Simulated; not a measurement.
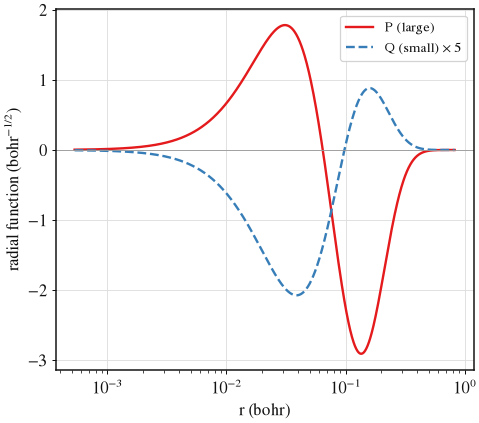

System: the americium ion Am⁷⁰⁺, configuration [Ar] 3d7 (3d3/2: 4, 3d5/2: 3). Level of theory: Dirac Kohn-Sham, PBE, spin-unpolarised, spherical densities, finite nucleus. Computed with the in-house radial solver.

The plot shows the large and small radial components of one occupied spinor.

> Which spinor (n, l, j) is it?

It is 3p3/2. The spinor has κ = −2: the large component has l = 1 and 1 radial node (r = 0.0644 bohr), the small one has l = 2. The small component carries 1.0 % of the norm; ⟨r⟩ = 0.144 bohr and the eigenvalue is −9206 eV. The nodes of P give n − l − 1 and its extent picks the shell; Q has as many nodes as P for κ < 0 and one more for κ > 0.

Time and hardware: the run behind this took 0.05 s of wall time on one thread (processor not recorded).
